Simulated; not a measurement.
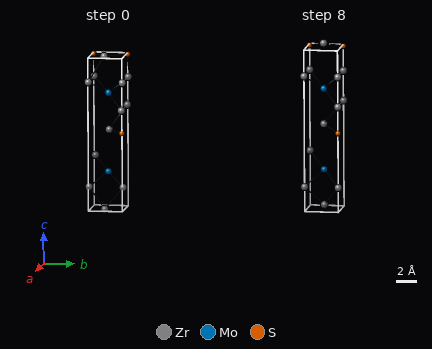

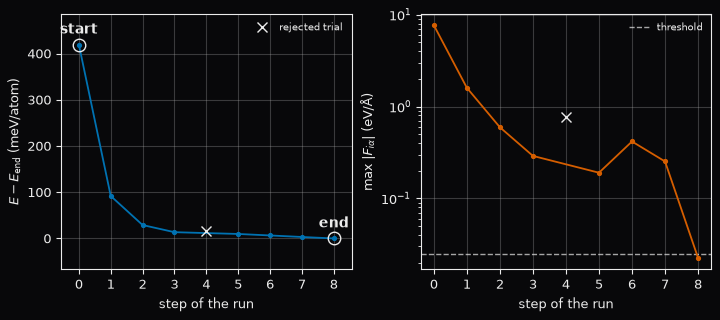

First and last geometry of a relaxation of crystalline Zr3MoS (a generated structure, set up in P1) (coarse preliminary run), with the history of the run. A ball-and-stick model of the cell of the calculation, seen slightly off an axis.

These are results of DFT PBE, scalar-relativistic, plane waves, PAW, not measurements.

Input
```yaml
crystal:
  lattice:
    - [3.4391966061, -0.0342435061, 0.0457525884]
    - [-0.0342435061, 3.4983825096, 0.0105759326]
    - [0.2110993177, 0.0487966306, 15.9357494632]
  atoms:
    - { symbol: Zr, position: [0.0134197831, 0.0399916089, 0.3272291749] }
    - { symbol: Zr, position: [-0.0093411695, 0.0085304842, 0.8419653675] }
    - { symbol: Zr, position: [-0.0980856056, 0.0065624855, 0.1545324352] }
    - { symbol: Zr, position: [0.0022266515, -0.0163589755, 0.6609750571] }
    - { symbol: Zr, position: [0.5996243831, 0.4104023715, -0.0016370553] }
    - { symbol: Zr, position: [0.4614717222, 0.5302656312, 0.5150443953] }
    - { symbol: Mo, position: [0.5288107615, 0.5096416125, 0.242928613] }
    - { symbol: Mo, position: [0.5249094922, 0.5236694029, 0.7578878828] }
    - { symbol: S, position: [0.0187404611, 0.0035655876, -0.0094649547] }
    - { symbol: S, position: [-0.0417764797, -0.0162702087, 0.5105390843] }
basis:
  ecutwfc: 420
kpoints:
  mp_grid: { grid: [6, 6, 2] }
hamiltonian:
  xc: pbe
scf:
  occupations: { method: gaussian, width: 0.2 }
  lower_state_search: "off"
output:
  forces: true
  stress: true
  eigenvalues: true
relax:
  adjacent_minimum: "off"
  f_tol: 0.025
  max_steps: 60
  cell: { stress_tol: 0.25 }
```

Launched with:
```bash
dft run input.yaml --threads 1 --pin off --max-ram 2560MiB --backend cpu --events-out ev --progress --plain --runs-dir out
```

What do the curves and the structures tell?

The run was cut off at its time limit before the program reported convergence, but its last step already meets the force threshold: the largest component is 0.023 eV/Å against 0.025 eV/Å. The pressure is within 0.02 GPa of its target. The atom that moves furthest relative to the cell is Zr5 (0.65 Å along [−3 3 1]). Largest moves by element: Zr 0.65 Å, S 0.38 Å, Mo 0.26 Å. The volume changes by +5.9 %, with a 3.440 → 3.478 Å (+1.1 %), b 3.499 → 3.478 Å (−0.6 %), c 15.937 → 16.772 Å (+5.2 %), α 89.7° → 90.0°, β 88.5° → 90.0°, γ 91.1° → 90.0°. Near-neighbour distances that change, for instance: Zr2–Zr5 3.152 → 3.995 Å, Zr3–Zr5 4.031 → 3.252 Å, Zr2–Zr5 (another image) 3.471 → 3.995 Å, Zr5–S9 2.048 → 2.534 Å. Bond angles that change, for instance: Zr3–Zr5–S9 128.1° → 153.0°, Zr3–Zr5–S9 130.3° → 152.9°, Zr6–S10–Zr6 173.9° → 152.2°. Within 0.06 Å the space group is P1 at the start and P4mm at the end; at a tighter tolerance it can be lower. Over 7 accepted moves (8 points after the start) the energy falls by 419 meV per atom. Largest force component: 7.7 eV/Å at the start, 0.023 eV/Å at the end. Pressure: 16.17 GPa at the start and −0.02 GPa at the end. The line search rejected the trial step at point 4 of the run, counted from 0.

Cost: the PBE cell relaxation behind this (10 atoms in its input) was stopped at its time limit after 9.6 min of wall time on one thread of Arm Neoverse V1, with a peak memory of 0.76 GiB. The host was shared with other jobs. The program was a development build.
